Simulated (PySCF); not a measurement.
**FNa (SMILES [F][Na]): SVWN5/STO-6G**

What is the vertical singlet–triplet gap of FNa at SVWN5/STO-6G? 

The results are computed with PySCF 2.14.0.

### 1 The molecule

FNa has 2 atoms, charge 0, and is taken as a singlet. SMILES: `[F][Na]`. The shape is that of a PBE0-D4/def2-TZVP optimisation.

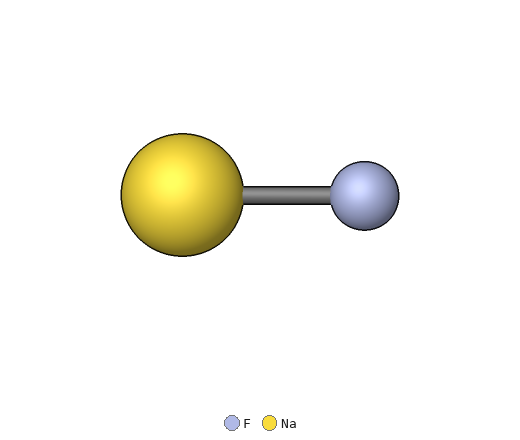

Viewed from a chosen angle; fluorine light blue, sodium yellow.

### 2 The energy at SVWN5/STO-6G

Input file calc.py:

```python
from pyscf import gto, dft

mol = gto.M(
    atom=[
    ('F', (-0.804100, 0.240100, -0.422400)),
    ('Na', (0.833600, -0.300300, 0.426500)),
],
    basis='sto-6g',
    max_memory=1860,
    charge=0,
    verbose=3,
)

mf = dft.RKS(mol, xc='svwn')
mf.grids.level = 5
mf.conv_tol = 1e-10
mf.kernel()
if not mf.converged:
    mf = mf.newton().run(mf.mo_coeff, mf.mo_occ)

e_tot = mf.e_tot
print(f'total energy: {e_tot:.8f} hartree')
```

Started as:

```bash
$ OMP_NUM_THREADS=1 python calc.py
```

Log:

```text
converged SCF energy = -259.357984832589
total energy: -259.35798483 hartree
```

It took 2.1 s on 1 thread of Intel Xeon Platinum 8259CL at 2.50GHz (Skylake/Cascade Lake), shared host; peak memory 0.13 GiB.

### 3 The triplet

Input file job.py:

```python
from pyscf import gto, dft

mol = gto.M(
    atom=[
    ('F', (-0.804100, 0.240100, -0.422400)),
    ('Na', (0.833600, -0.300300, 0.426500)),
],
    verbose=4,
    basis='sto-6g',
    max_memory=1860,
    spin=2,
)

mf = dft.UKS(mol)
mf.xc = 'svwn'
mf.grids.level = 5
mf.conv_tol = 1e-10
mf.kernel()
if not mf.converged:
    mf = mf.newton().run(mf.mo_coeff, mf.mo_occ)

e_tot = mf.e_tot
print('Final energy', e_tot)
```

Started as:

```bash
$ OMP_NUM_THREADS=1 python job.py
```

Log:

```text
PySCF version 2.14.0

[INPUT] num. atoms = 2
[INPUT] num. electrons = 20
[INPUT] charge = 0
[INPUT] spin (= nelec alpha-beta = 2S) = 2
[INPUT] symmetry False subgroup None
[INPUT] Mole.unit = angstrom
[INPUT] Symbol           X                Y                Z      unit          X                Y                Z       unit  Magmom
[INPUT]  1 F     -0.804100000000   0.240100000000  -0.422400000000 AA   -1.519528776763   0.453723242508  -0.798220315016 Bohr   0.0
[INPUT]  2 Na     0.833600000000  -0.300300000000   0.426500000000 AA    1.575275697437  -0.567484755207   0.805968192127 Bohr   0.0

nuclear repulsion = 27.2549436184577
number of shells = 8
number of NR pGTOs = 84
number of NR cGTOs = 14
basis = sto-6g
ecp = {}

[... 35 lines left out ...]
WARN: beta  nocc = 9  HOMO -0.458170347103828 >= LUMO -0.458168351229778
[... 7 lines left out ...]
WARN: HOMO 0.293131480662416 >= LUMO -0.176171836339937
[... 11 lines left out ...]
WARN: HOMO 0.297371893019707 >= LUMO -0.182994523933746
[... 11 lines left out ...]
WARN: HOMO 0.297177767236607 >= LUMO -0.184226542163962
[... 11 lines left out ...]
WARN: HOMO 0.297179375402203 >= LUMO -0.182046651227042
[... 11 lines left out ...]
WARN: HOMO 0.297187613060165 >= LUMO -0.176454698694776
[... 12 lines left out ...]
WARN: HOMO 0.297183565453973 >= LUMO -0.179972459597279
[... 11 lines left out ...]
WARN: HOMO 0.297185089110908 >= LUMO -0.181150208867666
[... 11 lines left out ...]
WARN: HOMO 0.297174591839748 >= LUMO -0.180627642538981
[... 11 lines left out ...]
WARN: HOMO 0.29718130746474 >= LUMO -0.179194761827959
[... 11 lines left out ...]
WARN: HOMO 0.297178127311275 >= LUMO -0.178726880952617
[... 2 lines left out ...]
SCF not converged.
SCF energy = -259.09843678882 after 50 cycles  <S^2> = 2.0003414  2S+1 = 3.0002276
[... 53 lines left out ...]
WARN: HOMO 0.297211452361636 >= LUMO -0.181204205241231

Initial guess E= -259.09843678882  |g|= 0.0129875
macro= 0  E= -259.098643758811  delta_E= -0.00020697  |g|= 0.0129875  2 KF 5 JK
macro= 1  E= -259.09864385106  delta_E= -9.22486e-08  |g|= 8.33913e-06  2 KF 13 JK
macro= 2  E= -259.098644514812  delta_E= -6.63753e-07  |g|= 8.20355e-05  2 KF 7 JK
macro= 3  E= -259.098644604819  delta_E= -9.00069e-08  |g|= 9.25453e-05  2 KF 7 JK
macro= 4  E= -259.098644820532  delta_E= -2.15713e-07  |g|= 0.000433698  2 KF 5 JK
macro= 5  E= -259.098644947544  delta_E= -1.27012e-07  |g|= 0.000136913  1 KF 5 JK
macro= 6  E= -259.098645008757  delta_E= -6.12126e-08  |g|= 0.000165148  2 KF 5 JK
macro= 7  E= -259.098645072261  delta_E= -6.35044e-08  |g|= 8.57463e-05  1 KF 4 JK
macro= 8  E= -259.098645118104  delta_E= -4.58423e-08  |g|= 0.000153067  2 KF 5 JK
macro= 9  E= -259.098645140549  delta_E= -2.24456e-08  |g|= 5.05549e-05  1 KF 5 JK
macro= 10  E= -259.0986451538  delta_E= -1.32504e-08  |g|= 7.8815e-06  2 KF 7 JK
macro= 11  E= -259.098645154088  delta_E= -2.88196e-10  |g|= 5.0864e-06  1 KF 4 JK
macro= 12  E= -259.098645154089  delta_E= -7.95808e-13  |g|= 1.14351e-06  1 KF 2 JK
Canonicalize SCF orbitals
macro X = 13  E=-259.098645154089  |g|= 1.14351e-06  total 22 KF 88 JK

WARN: HOMO 0.2971868075699446 > LUMO -0.18953224322617812 was found in the canonicalized orbitals.

converged SCF energy = -259.098645154089  <S^2> = 2.0002085  2S+1 = 3.000139
Final energy -259.0986451540888
```

Run time: 20 s. Hardware: 1 thread of Intel Xeon Platinum 8259CL at 2.50GHz (Skylake/Cascade Lake), shared host; peak memory 0.15 GiB.

### 4 Summary of results

Level: SVWN5/STO-6G.

| quantity | value |
| --- | --- |
| singlet: total energy | -259.35798 Eh |
| singlet: dipole moment | 5.39 D |
| triplet: total energy | -259.09865 Eh |
| triplet: dipole moment | 1.48 D |
| triplet: ⟨S²⟩ | 2.000 |
| vertical energy of the triplet above the singlet | 7.057 eV |

At this shape the triplet lies 7.06 eV (681 kJ/mol) above the singlet.
